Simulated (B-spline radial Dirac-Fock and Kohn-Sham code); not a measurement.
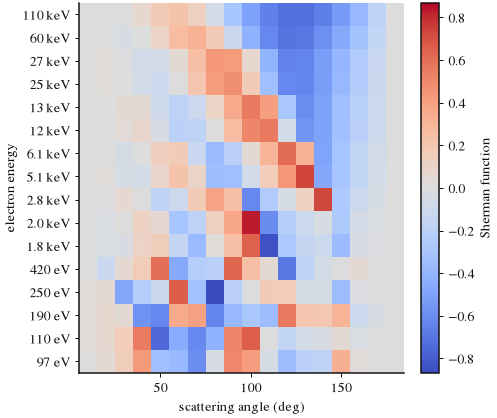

Fig. 1. A map of the Sherman function for elastic electron scattering over angle and energy (one row an energy, not to scale). It refers to the flerovium atom. Method: Dirac partial waves in the static Dirac–Fock field with Furness–McCarthy exchange, no polarisation or absorption (computed with a radial B-spline solver).

The largest polarisation on this grid is S = −0.87 at 250 eV and 80°. At the highest energy, 109 keV, the extreme is −0.73 near 120°. The model is rough under about 200 eV.
